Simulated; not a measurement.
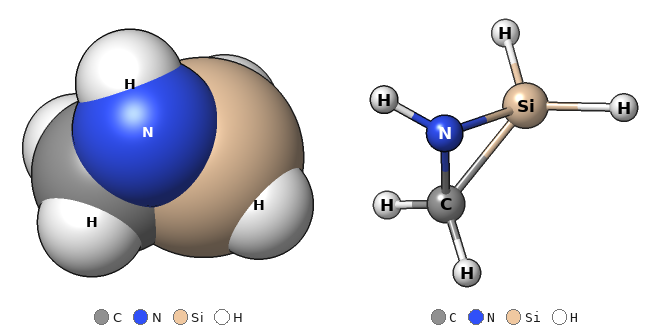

Both panels show the same species.

The computed structure is the end point of a PBE0-D4/def2-TZVP optimisation.

> Give the formula.

CH5NSi, 8 atoms: 1 carbon, 5 hydrogen, 1 nitrogen and 1 silicon.

> What is the point group of this geometry?

C1.

The parts below concern this one geometry. Atoms keep their numbers from picture to picture.

Shape

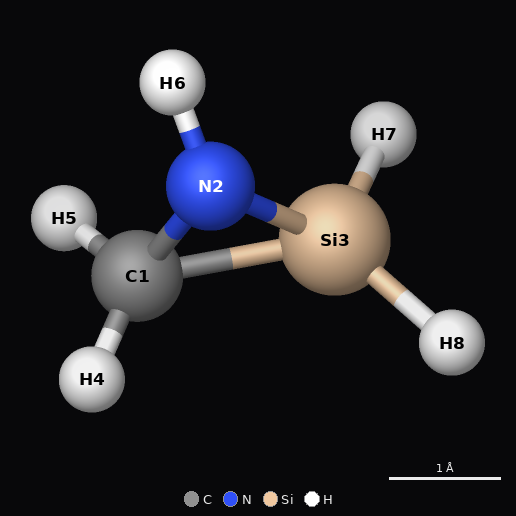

Atoms carry their numbers in the input.

> Describe the coordination of atom 2.

N2 has 3 neighbours (C1 at 1.49, Si3 at 1.72, H6 at 1.01 Å); the arrangement is trigonal pyramidal.

> Which bond is the longest?

C1–Si3, 1.829 Å.

Electronic properties

Method: RKS r2SCAN-D4/def2-TZVPP.

Predict the main results.

- dipole moment: 1.16 D
- HOMO energy (Kohn–Sham orbital): −5.75 eV
- LUMO energy (Kohn–Sham orbital): −0.62 eV
- HOMO–LUMO gap: 5.13 eV
- dispersion correction: −2.8 kJ/mol
- vertical ionisation energy: 8.94 eV

Vibrations

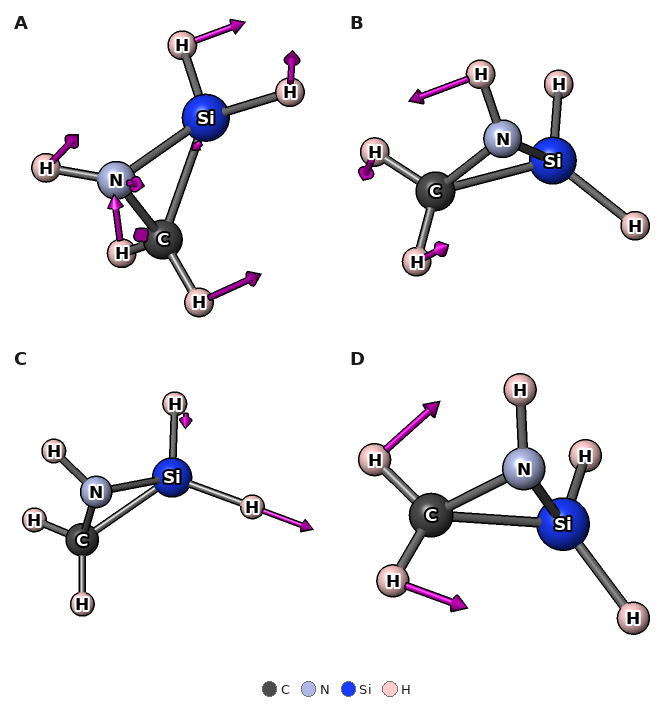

4 normal modes of one molecule or complex, as arrows. Harmonic vibrations computed with RKS PBE0-D4/def2-TZVP at a stationary point of the same level.

> Match the panels to the wavenumbers 1050 cm⁻¹, 1232 cm⁻¹, 1464 cm⁻¹, 2268 cm⁻¹.

A: 1050 cm⁻¹
B: 1232 cm⁻¹, angle bending
C: 2268 cm⁻¹, Si–H stretching
D: 1464 cm⁻¹, angle bending

Charges

The questions are on Mulliken charges. Properties computed with RKS ωB97M-V/def2-TZVPP.

> Which atom carries the highest charge (most positive or least negative)?

Si3 (0.32 e).

> And the lowest?

N2 (−0.34 e).

List the Mulliken charges.

```tsv
atom	value (e)
C1	−0.25
N2	−0.34
Si3	0.32
H4	0.11
H5	0.11
H6	0.11
H7	−0.03
H8	−0.03
```

Mulliken values depend strongly on the basis set and can even reverse the polarity of a bond.

Wall-clock times with 8 atoms in the input: r2SCAN-D4/def2-TZVPP single point, 4 s; r2SCAN-D4/def2-TZVPP, 7 s; wB97M-V/def2-TZVPP single point, 8 s; PBE0-D4/def2-TZVP relaxation, 21 s; PBE0-D4/def2-TZVP vibrational analysis, 72 s. They ran on 2 threads of Arm Neoverse V1. Launch command: `dft run in.yaml --threads 2 --pin off --events-out ev --progress --plain --max-ram 4352MiB`. The times give a sense of scale, and aren't a controlled comparison. The hosts were shared, and the program was a development build.
